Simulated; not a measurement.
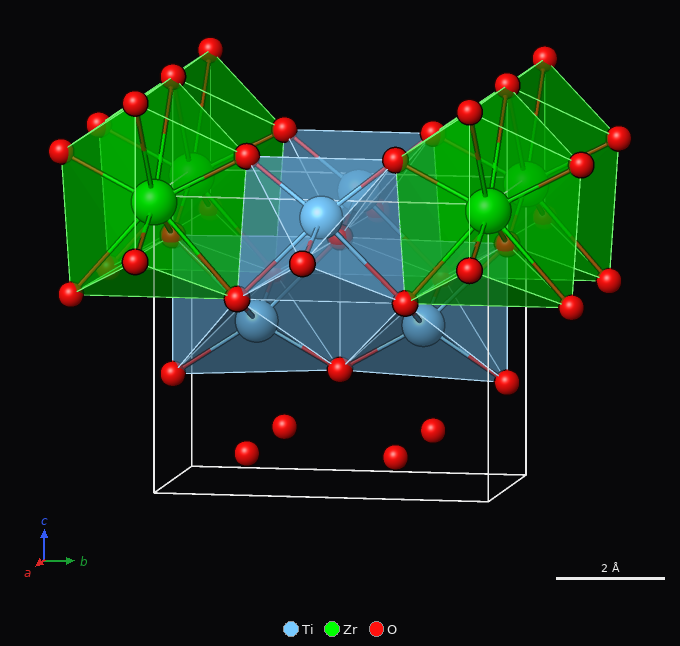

Fig. 1: The structure (polyhedral view of the cell of the calculation, seen slightly off an axis; polyhedra are completed across the faces of the cell). An atom can appear more than once, as a periodic image.

**ZrTi3O8: single-point calculation (part 1 of 2)**

- system: ZrTi3O8 (12 atoms in the cell)
- method: DFT, PBE0, plane waves, PAW, no spin polarisation

The structure was built on a prototype by a generator; it need not be a known phase. The geometry comes from this level: r2SCAN. Figures and captions count atoms from 1; the log counts them from 0 in places.

Input:
```yaml
crystal:
  lattice:
    - [3.7033207136, 0.0, 0.0]
    - [0.0, 6.3358369106, 0.0]
    - [0.0, 0.0, 5.5816173956]
  atoms:
    - { symbol: Ti, position: [0.5, 0.2507871671, 0.5419131158] }
    - { symbol: Zr, position: [0.0, 0.0, -0.021073595] }
    - { symbol: O, position: [0.5, 0.0, 0.3559092546] }
    - { symbol: O, position: [0.0, 0.2776307591, 0.1411241691] }
    - { symbol: O, position: [0.0, 0.24867416, 0.6601358095] }
    - { symbol: O, position: [0.5, 0.0, 0.8224538039] }
    - { symbol: Ti, position: [0.5, 0.7492128329, 0.5419131158] }
    - { symbol: Ti, position: [0.0, 0.5, -0.0583325026] }
    - { symbol: O, position: [0.5, 0.5, 0.3841363706] }
    - { symbol: O, position: [0.0, 0.7223692409, 0.1411241691] }
    - { symbol: O, position: [0.0, 0.75132584, 0.6601358095] }
    - { symbol: O, position: [0.5, 0.5, 0.8305604794] }
kpoints:
  mp_grid: { grid: [4, 2, 4] }
  band_path:
    path:
      - [0.0, 0.0, 0.0]
      - [0.5, 0.0, 0.0]
      - [0.5, 0.5, 0.0]
      - [0.0, 0.5, 0.0]
      - [0.0, 0.0, 0.5]
      - [0.5, 0.0, 0.5]
      - [0.5, 0.5, 0.5]
      - [0.0, 0.5, 0.5]
      - [0.364583, 0.0, -0.5]
    npoints: 1
hamiltonian:
  xc: pbe0
scf:
  occupations: { method: fixed }
  n_extra_bands: 7
output:
  forces: true
  stress: true
  eigenvalues: true
  write_density: true
  write_potential: true
  elf: true
  volumetric_format: npy
```

Log:
```
Warning: output.stress: scf.convergence.dr2_threshold = 1e-7 eV (the SCF's general default) is looser than the 1.2e-9 eV advised for a printed stress (1e-10 eV for each atom of the cell: 12). What an SCF threshold leaves in a stress goes as its square root, and in the free energy as the threshold itself, and one threshold admits the most on a small cell: of the crystals measured, under no hybrid functional and no lock of the moments, on runs that ended without the residual-converged pass, on stresses that held no estimate of that error, the worst erred by over 100 MPa in a component at 1e-7 eV an atom and by under 5 at 1e-10. Set scf.convergence.dr2_threshold to 1.2e-9 eV or tighter. The threshold is an SCF's pass mark: one that does not reach it within its budget of iterations ends unconverged, or closes short of it on a stop that the run arms, and scf.convergence.dr2_threshold's page says what that costs each kind of run
Warning: output.stress: scf.exx.energy_threshold = 1e-6 eV is looser than the 1.2e-7 eV advised for a stress under a hybrid functional (1e-8 eV for each atom of the cell: 12). Every SCF of the exchange loop can meet its threshold on dr2 while the loop round them stops early: no threshold on dr2 bounds what that leaves in the stress. Set scf.exx.energy_threshold to 1.2e-7 eV or tighter. The threshold is the loop's pass mark: a loop that does not reach it within its budget of cycles ends unconverged, and scf.exx.energy_threshold's page has the law
scf.n_extra_bands = 7 over 48 filled bands (N_el = 96.0): the run solves 55 bands
Engine: dft, x86_64-unknown-linux-gnu
Pseudopotentials: kind: paw
Pseudopotential: Ti, paw, valence charge 12, recommended cutoff 420 eV (normal), Ti.paw
Pseudopotential: Zr, paw, valence charge 12, recommended cutoff 420 eV (normal), Zr.paw
Pseudopotential: O, paw, valence charge 6, recommended cutoff 420 eV (normal), O.paw
Functional definition: PBE0
  parameter a = 0.25
  parameter kappa = 0.804
  parameter beta = 0.06672455060314922
  exchange = (1 - a)*pbe_x(kappa = kappa, mu = beta*pi^2/3) + a*exact_x
  correlation = pbe_c(beta = beta)
davidson cushion auto → on  (no smearing: the cushion is to keep the highest requested band from converging to the state above it; pin scf.eigensolver.cushion to override)
Crystal: 12 atoms, lattice volume = 130.965 Å³
Basis set: ecut = 420 eV, 2571 PW (Γ), exchange–correlation on 50×90×80 points (8 copies of the dense FFT grid, shifted against one another)
Bands: 55, of which v1, the nominal top of the filled ones, is band 48 counted from 1 (47 counted from 0)
Symmetry: 4 space group operations
Space group: Pmm2 (ITA 25), of the structure as read, at distance tolerance 5.1e-5 Å
k-points: 18 of 32 (time reversal used)
Non-local potential: Ti, projectors of the file, l = 0: 3, l = 1: 2, l = 2: 3, l = 3: 1
Non-local potential: Zr, projectors of the file, l = 0: 3, l = 1: 2, l = 2: 2, l = 3: 2
Non-local potential: O, projectors of the file, l = 0: 2, l = 1: 2, l = 2: 1
PAW form: soft (Blöchl's): semilocal exchange-correlation on the pseudo side does not see the compensation charge
PAW frozen core: Ti, regenerated for the run's functional, and the local potential with it (the file was generated under x = pbe(κ = 0.804, μ = 0.2195149727645171), c = pbe(β = 0.06672455060314922))
PAW frozen core: Zr, regenerated for the run's functional, and the local potential with it (the file was generated under x = pbe(κ = 0.804, μ = 0.2195149727645171), c = pbe(β = 0.06672455060314922))
PAW frozen core: O, regenerated for the run's functional, and the local potential with it (the file was generated under x = pbe(κ = 0.804, μ = 0.2195149727645171), c = pbe(β = 0.06672455060314922))
PAW one-centre angular grid: Ti, 590 points (default); XC on 64 Gauss nodes
PAW one-centre angular grid: Zr, 590 points (default); XC on 64 Gauss nodes
PAW one-centre angular grid: O, 110 points (default); XC on 64 Gauss nodes
Initial density: superposition of atomic densities (neutral atoms: chi_scale 0, normalization atom), corrected by the library's trained network
Initial wavefunctions: pseudopotential atomic-orbital guess
Functional: x = pbe(κ = 0.804, μ = 0.2195149727645171), c = pbe(β = 0.06672455060314922), warm-up for x = 0.75 pbe(κ = 0.804, μ = 0.2195149727645171) + 0.25 exact, c = pbe(β = 0.06672455060314922)
SCF iter   1: F=—  HF=-16239.004579 eV  |F-HF|=—  |Δ(HF+E_count)|=         —  Δρ=4.62e-3  dr2=2.11e-2  ethr=1.77e-3  ⟨swp⟩=5.4  Hψ=4351  notcnv=0
preconditioner: auto → none  [insulator: Δε(μ)=2.884 eV  Ē_g=11.118 eV  n_scr=38 (ndim 8)  ℏωp=27.1 eV  f_vac=0.021]
SCF iter   2: F=—  HF=-16239.018186 eV  |F-HF|=—  |Δ(HF+E_count)|=   1.36e-2  Δρ=5.28e-3  dr2=4.15e-2  ethr=2.19e-5  ⟨swp⟩=4.6  Hψ=3641  notcnv=0
SCF iter   3: F=—  HF=-16239.012478 eV  |F-HF|=—  |Δ(HF+E_count)|=   5.71e-3  Δρ=2.16e-3  dr2=5.68e-3  ethr=2.19e-5  ⟨swp⟩=3.6  Hψ=2674  notcnv=0
SCF iter   4: F=—  HF=-16239.012527 eV  |F-HF|=—  |Δ(HF+E_count)|=   4.90e-5  Δρ=1.09e-3  dr2=1.27e-3  ethr=5.92e-6  ⟨swp⟩=3.1  Hψ=2384  notcnv=0  defer=1
iter 5 solved again at ethr=5.48e-8 eV; its pass at ethr=1.32e-6 eV (dr2=5.26e-5 eV) is discarded
SCF iter   5: F=-16239.012431 eV  HF=-16239.012422 eV  |F-HF|=8.97e-6  |Δ(HF+E_count)|=   1.05e-4  Δρ=2.70e-4  dr2=5.05e-5  ethr=5.48e-8  ⟨swp⟩=3.6  Hψ=4921  notcnv=0
SCF 1 stopped early in 5 iterations: F = -16239.012431 eV  dr2 = 5.05e-5
  greatest PAW one-centre occupation: 0.999 electrons in one spin orbital (limit 2), on the Ti atom at site 7 (counted from 0), in its partial waves of l = 0
Initial density: handed on by an earlier stage of this run
Initial wavefunctions: those handed on with the density
Functional: x = 0.75 pbe(κ = 0.804, μ = 0.2195149727645171) + 0.25 exact, c = pbe(β = 0.06672455060314922)
Exchange kernel: α = 0.2500, full range, Wigner–Seitz truncation, v(0) = 8663.3263 eV·Å³, q-mesh 4×2×4, nearest image of the exchange supercell L = 12.67 Å, pair-density grid 20×32×27, without the augmentation charges, whose exchange is taken in its separable form by FFT convolution over the k-point mesh (sized by the pseudopotential files, 25×45×40 at the most), smooth part of the exact exchange by density-matrix convolution in up to 3.28 GiB of GPU memory as planned if the GPU has room (build and FFT work areas not counted)
Frozen-core exchange: fock
SCF iter   1: F=—  HF=-16240.205188 eV  |F-HF|=—  |Δ(HF+E_count)|=         —  Δρ=2.86e-2  dr2=1.57e0  ethr=5.26e-7  ⟨swp⟩=8.7  Hψ=6305  notcnv=0
preconditioner: auto → none  [insulator: Δε(μ)=6.078 eV  Ē_g=14.902 eV  n_scr=38 (ndim 8)  ℏωp=27.1 eV  f_vac=0.022]
SCF iter   2: F=—  HF=-16240.010619 eV  |F-HF|=—  |Δ(HF+E_count)|=   1.95e-1  Δρ=2.81e-2  dr2=1.15e0  ethr=5.26e-7  ⟨swp⟩=8.1  Hψ=5963  notcnv=0  defer=1
SCF iter   3: F=—  HF=-16239.774815 eV  |F-HF|=—  |Δ(HF+E_count)|=   2.36e-1  Δρ=4.64e-3  dr2=3.91e-2  ethr=5.26e-7  ⟨swp⟩=7.9  Hψ=5256  notcnv=0  defer=1
SCF iter   4: F=—  HF=-16239.895950 eV  |F-HF|=—  |Δ(HF+E_count)|=   1.21e-1  Δρ=5.33e-3  dr2=5.03e-2  ethr=5.26e-7  ⟨swp⟩=5.1  Hψ=4317  notcnv=0
SCF iter   5: F=—  HF=-16239.881627 eV  |F-HF|=—  |Δ(HF+E_count)|=   1.43e-2  Δρ=9.46e-4  dr2=7.25e-4  ethr=5.26e-7  ⟨swp⟩=5.2  Hψ=4243  notcnv=0
SCF iter   6: F=—  HF=-16239.885491 eV  |F-HF|=—  |Δ(HF+E_count)|=   3.86e-3  Δρ=9.32e-4  dr2=1.22e-3  ethr=4.19e-7  ⟨swp⟩=4.7  Hψ=3519  notcnv=0
SCF iter   7: F=-16239.885097 eV  HF=-16239.885134 eV  |F-HF|=3.72e-5  |Δ(HF+E_count)|=   3.57e-4  Δρ=1.79e-4  dr2=4.87e-5  ethr=4.19e-7  ⟨swp⟩=4.0  Hψ=3007  notcnv=0
SCF 2 stopped early in 7 iterations: F = -16239.885097 eV  dr2 = 4.87e-5
  Residual-converged pass: ⟨swp⟩=4.0  Hψ=3515  notcnv=0  max |occ|·‖R‖ = 6.1e-6 eV (tolerance 6.7e-6 eV)  dr2=4.90e-5  dr2_onsite=3.09e-6  max |Δocc| = 0.0e0
hybrid outer 1: dexx = +1.447e-1 eV, tail = 4.34e-4 eV
Exchange kernel: α = 0.2500, full range, Wigner–Seitz truncation, v(0) = 8663.3263 eV·Å³, q-mesh 4×2×4, nearest image of the exchange supercell L = 12.67 Å, pair-density grid 20×32×27, without the augmentation charges, whose exchange is taken in its separable form by FFT convolution over the k-point mesh (sized by the pseudopotential files, 25×45×40 at the most), smooth part of the exact exchange by density-matrix convolution in up to 3.28 GiB of GPU memory as planned if the GPU has room (build and FFT work areas not counted)
Frozen-core exchange: fock
SCF iter   1: F=—  HF=-16239.884513 eV  |F-HF|=—  |Δ(HF+E_count)|=         —  Δρ=3.11e-4  dr2=1.29e-4  ethr=2.26e-6  ⟨swp⟩=3.7  Hψ=2429  notcnv=0
preconditioner: auto → none  [insulator: Δε(μ)=5.231 eV  Ē_g=14.197 eV  n_scr=38 (ndim 8)  ℏωp=27.1 eV  f_vac=0.024]
SCF iter   2: F=—  HF=-16239.884481 eV  |F-HF|=—  |Δ(HF+E_count)|=   3.24e-5  Δρ=6.62e-5  dr2=6.01e-6  ethr=1.30e-7  ⟨swp⟩=4.0  Hψ=2764  notcnv=0
SCF iter   3: F=—  HF=-16239.884508 eV  |F-HF|=—  |Δ(HF+E_count)|=   2.79e-5  Δρ=7.45e-5  dr2=6.52e-6  ethr=2.94e-9  ⟨swp⟩=5.8  Hψ=3544  notcnv=0
SCF iter   4: F=—  HF=-16239.884507 eV  |F-HF|=—  |Δ(HF+E_count)|=   1.81e-6  Δρ=1.21e-5  dr2=4.41e-7  ethr=2.94e-9  ⟨swp⟩=4.0  Hψ=2883  notcnv=0
SCF iter   5: F=—  HF=-16239.884509 eV  |F-HF|=—  |Δ(HF+E_count)|=   2.24e-6  Δρ=1.54e-5  dr2=2.52e-7  ethr=1.18e-10  ⟨swp⟩=6.6  Hψ=3359  notcnv=0  defer=12
SCF iter   6: F=—  HF=-16239.884509 eV  |F-HF|=—  |Δ(HF+E_count)|=   6.75e-8  Δρ=3.66e-6  dr2=6.90e-8  ethr=1.18e-10  ⟨swp⟩=4.0  Hψ=2784  notcnv=0
SCF iter   7: F=—  HF=-16239.884509 eV  |F-HF|=—  |Δ(HF+E_count)|=   2.63e-7  Δρ=5.91e-6  dr2=3.67e-8  ethr=1.38e-11  ⟨swp⟩=6.9  Hψ=3385  notcnv=0  defer=40
SCF iter   8: F=—  HF=-16239.884509 eV  |F-HF|=—  |Δ(HF+E_count)|=   8.74e-9  Δρ=1.32e-6  dr2=9.07e-9  ethr=1.38e-11  ⟨swp⟩=3.8  Hψ=2764  notcnv=0
SCF iter   9: F=-16239.884509 eV  HF=-16239.884509 eV  |F-HF|=2.12e-9  |Δ(HF+E_count)|=   3.38e-8  Δρ=1.91e-6  dr2=2.95e-9  ethr=2.40e-12 (applied; sched 1.14e-12)  ⟨swp⟩=6.6  Hψ=3520  notcnv=0  defer=62
SCF 3 converged in 9 iterations: F = -16239.884509 eV  dr2 = 2.95e-9
  Residual-converged pass: ⟨swp⟩=2.1  Hψ=1929  notcnv=0  max |occ|·‖R‖ = 1.1e-6 eV (tolerance 1.1e-6 eV)  dr2=2.95e-9  dr2_onsite=2.73e-10  max |Δocc| = 0.0e0
hybrid outer 2: dexx = +4.302e-5 eV, tail = 2.33e-7 eV, Δε = 8.00e-3 eV (about 1.99e-4 eV left of the loop's levels), ΔF = 2.55e-2 eV/Å (tail 2.64e-3)
Exchange kernel: α = 0.2500, full range, Wigner–Seitz truncation, v(0) = 8663.3263 eV·Å³, q-mesh 4×2×4, nearest image of the exchange supercell L = 12.67 Å, pair-density grid 20×32×27, without the augmentation charges, whose exchange is taken in its separable form by FFT convolution over the k-point mesh (sized by the pseudopotential files, 25×45×40 at the most), smooth part of the exact exchange by density-matrix convolution in up to 3.28 GiB of GPU memory as planned if the GPU has room (build and FFT work areas not counted)
Frozen-core exchange: fock
SCF iter   1: F=—  HF=-16239.884512 eV  |F-HF|=—  |Δ(HF+E_count)|=         —  Δρ=6.50e-6  dr2=5.85e-8  ethr=1.21e-9  ⟨swp⟩=6.7  Hψ=2607  notcnv=0
preconditioner: auto → none  [insulator: Δε(μ)=5.225 eV  Ē_g=14.191 eV  n_scr=38 (ndim 8)  ℏωp=27.1 eV  f_vac=0.024]
SCF iter   2: F=—  HF=-16239.884512 eV  |F-HF|=—  |Δ(HF+E_count)|=   8.05e-9  Δρ=3.90e-6  dr2=9.84e-9  ethr=5.82e-11  ⟨swp⟩=6.2  Hψ=3283  notcnv=0  defer=33
SCF iter   3: F=-16239.884512 eV  HF=-16239.884512 eV  |F-HF|=9.24e-10  |Δ(HF+E_count)|=   1.14e-9  Δρ=2.06e-6  dr2=1.48e-9  ethr=9.53e-12  ⟨swp⟩=6.2  Hψ=2539  notcnv=0  defer=63
SCF 4 converged in 3 iterations: F = -16239.884512 eV  dr2 = 1.48e-9
  Residual-converged pass: ⟨swp⟩=3.0  Hψ=2214  notcnv=0  max |occ|·‖R‖ = 1.6e-6 eV (tolerance 1.6e-6 eV)  dr2=1.50e-9  dr2_onsite=4.34e-10  max |Δocc| = 0.0e0
```

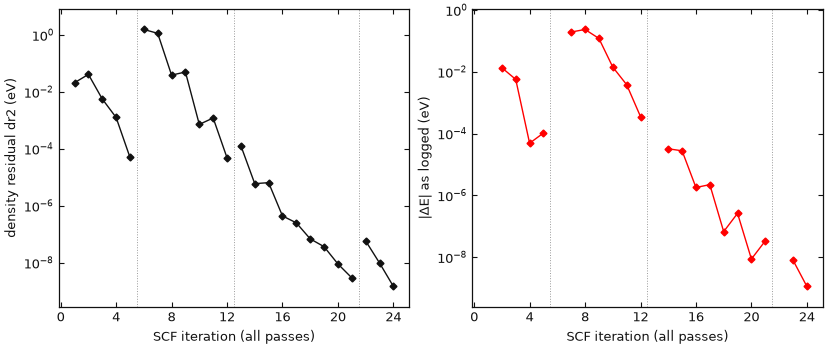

Fig. 2: Convergence of the self-consistent field: density residual dr2 and size of the energy change against the SCF iteration. The run starts with a semilocal functional; after that each stretch between dotted lines is one SCF of the hybrid functional between two exact rebuilds of the exchange operator by the outer loop. Early passes are stopped at a loose threshold. The passes take 5, 7, 9 and 3 iterations.

```
hybrid outer 3: dexx = +3.447e-8 eV, tail = 4.03e-9 eV, Δε = 2.51e-4 eV (about 3.42e-5 eV left of the loop's levels), ΔF = 6.52e-4 eV/Å (tail 2.46e-4)
the search or the solves at the SCF's close seem to have found levels that the self-consistency loop had missed (the run counts 1). By its estimate they hold under 1e-12 electrons; where the run keeps them, the occupations were computed again with them
NSCF: frozen V_eff on 9 k-points
hybrid SCF converged: 3 outer / 19 inner (+5 warm-up), last move |dexx| = 3.45e-8 eV, tail = 4.03e-9 eV
Stability not checked: this state was not tested for a lower state beside it, because the functional holds exact exchange (a hybrid, or Hartree-Fock), whose exchange loop this test does not read (fock_operator; see scf.lower_state_search)
Free energy (F): -16239.884512 eV
Frozen-core exchange: fock
Harris-Foulkes:  -16239.884512 eV  (|F-HF|=9.24e-10)
Internal energy: -16239.884512 eV  (E = F + TS)
E sigma→0 (E₀):  -16239.884512 eV
Fermi energy:    7.391841 eV
--- Per-component energies (eV) ---
  E_band       = -944.431445
  E_kinetic    = 2564.290818
  E_local      = -6043.932014  (includes V_loc(G=0)·N_el)
  E_nonlocal   = 449.689483
  E_hartree    = 2252.425484
  E_xc         = -812.816307
  E_vxc        = -1019.356638  (∫ρ·V_xc dr)
  E_exx        = -346.173147  (= α·E_x^exact, valence–valence)
  E_paw        = -7243.543822  (= ΣΔE_a)
  E_vpaw       = -707.648519  (= ΣTr[D̂ρ^β])
  E_aug_tail   = 0.020086  (compensation charges beyond the density's cutoff)
  E_ewald      = -7058.758059
  E_core_change = -1.087036  (= ΣΔE_core)
  E_smearing   = -0.000000  (= −TS)
  E_closure    = 0.000001  (closes the sum)
  Σ components = -16239.884512   (vs F -16239.884512, Δ=1.82e-12)
```

The PBE0 single point behind this (12 atoms in its input) took 2.2 min of wall time on one NVIDIA H100 GPU, with 2 threads of AMD EPYC 7R13 (Zen 3). The host was shared, so the time is rough. The program was a development build.
